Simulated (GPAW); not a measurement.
# Deformation density of CdSe

CdSe in the cubic space group F4̄3m, with a = 6.189 Å. The map shows the electron density less that of free, spherical, neutral atoms set at the same places, in a plane through a Cd atom and its nearest Se neighbour. It comes from a density by PBE in GPAW (a 450 eV cutoff and 5 × 5 × 5 k-points). The geometry is the one relaxed with PBE. Red marks more electrons than in the free atoms, blue fewer; grey discs hide the 0.65 Å about each nucleus in or near the plane.

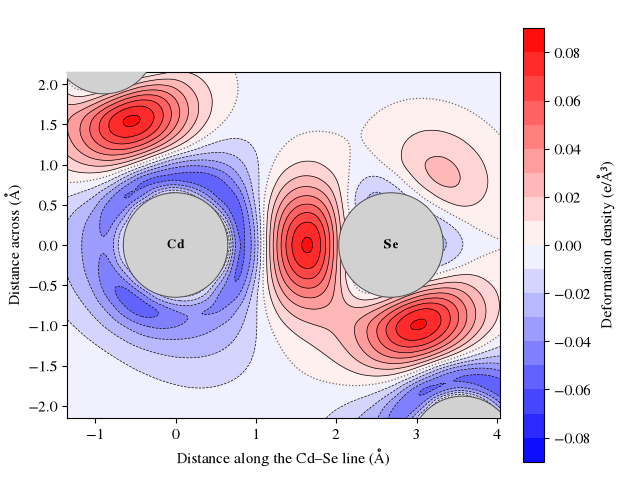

## Questions

1. Does electron density gather or thin out halfway between Cd and Se?
2. By how much does the density change from one colour step to the next?

## Answers

1. It gathers: the map stands at 0.059 e/Å³ there.
2. By 0.01 e/Å³.

Counted over the region closer to an atom than to any other, the charges are Se −0.32 e and Cd +0.32 e (positive where electrons were lost). Charges counted in this way are much smaller than oxidation numbers. In the whole cell, more than half an ångström from the nuclei, the deformation density runs from −0.070 to 0.101 e/Å³.

Unless a measurement is named, the values are calculated.

The run (GPAW, SCF and density, PBE, CdSe, 2 atoms, k-mesh 5×5×5, cutoff 450 eV) took 8.1 s on 4 MPI ranks of Arm Neoverse N1, shared host.
